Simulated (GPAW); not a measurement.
# Polarising 2H-MoSTe monolayer with a field along the normal

The dipole of the cell at several fields, atoms fixed. What does the strongest field give, and what length does the slope stand for?

**Method.** GPAW 26.7.0, plane waves (400 eV), PAW setups, PBE, 9×9 mesh, a dipole layer in the vacuum; geometry relaxed without an applied field with GPAW. The cell's area is 9.79 Å², and e/ε0 = 180.95 V Å.

Results, with one row withheld:

```tsv
field (V/Å)	dipole (e Å)
−0.2	−0.1407
−0.1	−0.1099
−0.05	−0.0945
0.05	−0.0637
0.1	−0.0483
0.2	−0.0174
0.3	?
```

To predict: What is the dipole at 0.3 V/Å?

**Working.** A line through the 6 points has the slope α = 0.308 e Å per V/Å and the intercept p₀ = −0.0791 e Å (r.m.s. residual 2.7e−05). At 0.3 V/Å it gives p = −0.0791 + 0.308 × 0.3 = 0.0134 e Å; the run gives 0.0135 e Å, so the response stays linear to 0.1 % of the induced part. Dividing by ε0 and the area: α/(ε0 A) = 0.308 × 180.95 / 9.79 = 5.70 Å, against 3.37 Å between the outer nuclei. For a gapped layer this length is t(1 − 1/ε), so it fixes ε only once a thickness t is chosen.

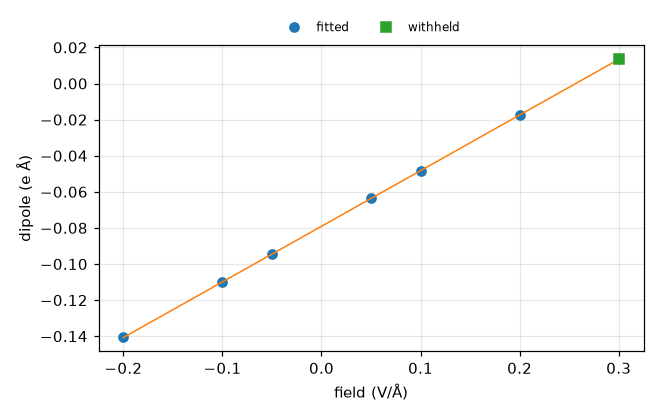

The line and the withheld run.

Caveats: This is the electronic response alone; ions that move would add to it in polar layers. No run was spin-polarised, so magnetic states weren't tested. Spin-orbit coupling is left out, which matters for the heavier atoms here. Layers with unlike faces were relaxed with their cell in a fully periodic cell without the dipole layer, so their atoms felt a small spurious field.

Wall times in the study that this comes from, which may hold more runs than are used here (GPAW, PBE, TeMoS, 3 atoms, k-mesh 9×9), all on 1 thread of Arm Neoverse V1, shared host:

| run | cutoff | runs | wall time |
| --- | --- | --- | --- |
| relaxation | 600 eV | 1 | 3.8 min |
| whole script | 400 eV | 8 | 16 to 46 s each |

[Logs are printed without paths, hosts, clocks, repeated set-up lines and the standing remarks that a program may print on its own settings, such as how far it seeks lower states.]
